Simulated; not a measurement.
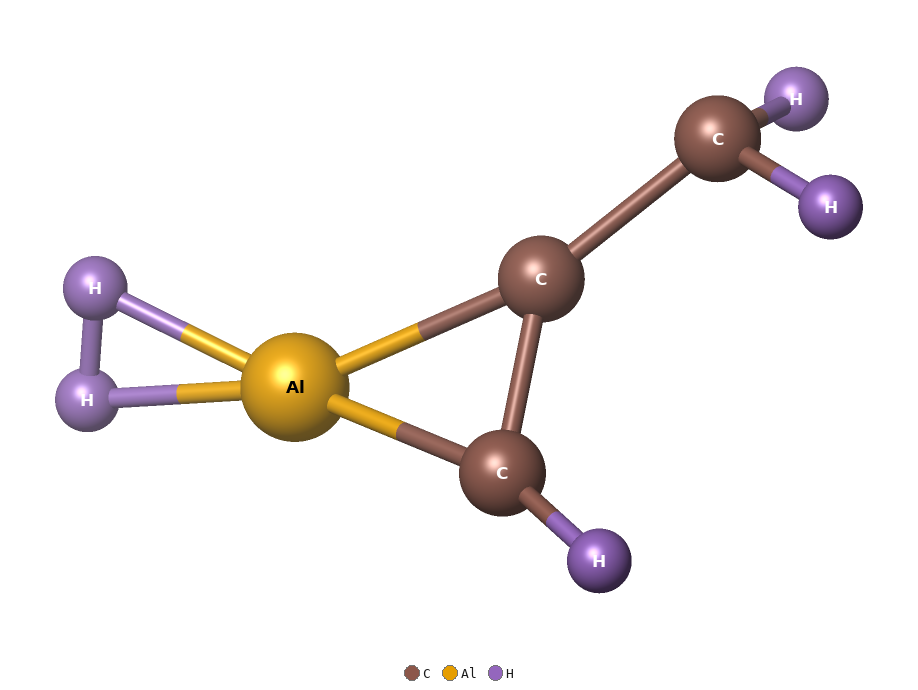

The picture shows the input geometry.

The calculation was set up as follows.

```yaml
crystal:
  periodic: [false, false, false]
  atoms:
    - {symbol: C, position_ang: [0.209227, 0.832814, -1.099108]}
    - {symbol: C, position_ang: [-0.064091, 0.039374, 0.123866]}
    - {symbol: C, position_ang: [0.217678, -1.271076, 0.401343]}
    - {symbol: Al, position_ang: [-0.629685, -0.458854, 1.827573]}
    - {symbol: H, position_ang: [0.711511, 0.241217, -1.872723]}
    - {symbol: H, position_ang: [-0.721191, 1.230953, -1.514335]}
    - {symbol: H, position_ang: [-0.825009, 0.315615, 3.120805]}
    - {symbol: H, position_ang: [0.712979, -1.982074, -0.261435]}
    - {symbol: H, position_ang: [-1.270605, -0.331291, 3.257456]}
basis:
  gaussian: {orbitals: def2-SVP}
hamiltonian: {xc: pbe, dispersion: d4}
relax: {f_tol: 0.03, max_steps: 250}
```

It was started with:

```sh
dft run in.yaml --threads 2 --pin off --events-out ev --progress --plain --max-ram 4352MiB
```

Output (its end):

```
mean field -9774.76738845 eV, -359.2160759502 hartree, gradient 1.8e-5 eV, S^2 0.000000; 1 other end points of the search recorded, 0 dependent functions left out
the calculation of the forces begins
reference -9774.76742988 eV, -359.2160774729 hartree; 18, 18 occupied and 67, 67 virtual orbitals, 957 factors
Total energy: -9774.92326199 eV, -359.2218041970 hartree
Atom 0 at     0.233044     0.744774    -1.307354 Å, force    -0.005745    -0.027889     0.009113 eV/Å
Atom 1 at    -0.001138    -0.213080    -0.430531 Å, force     0.006056     0.029085    -0.004751 eV/Å
Atom 2 at    -0.243077    -1.116576     0.504517 Å, force     0.005882    -0.020015     0.009049 eV/Å
Atom 3 at    -0.606778    -0.480847     2.313990 Å, force     0.010712    -0.003191     0.009573 eV/Å
Atom 4 at     1.256716     1.113309    -1.489691 Å, force    -0.018325     0.002522     0.003934 eV/Å
Atom 5 at    -0.585494     1.195637    -1.893479 Å, force     0.014659    -0.007709     0.002273 eV/Å
Atom 6 at    -0.609555     1.097976     2.567298 Å, force    -0.004439    -0.014070     0.002068 eV/Å
Atom 7 at    -0.221370    -2.189648     0.227391 Å, force    -0.008974     0.021507    -0.007053 eV/Å
Atom 8 at    -0.881534    -1.534867     3.491301 Å, force     0.000175     0.019761    -0.024207 eV/Å
Dipole moment:     0.027530    -0.019941    -0.137117 e Å
```

A run of the calculation behind this (9 atoms in its input) took 20 s (wall time) on 2 threads of Intel Xeon Platinum 8488C. The host was shared with other jobs. The program was a development build.
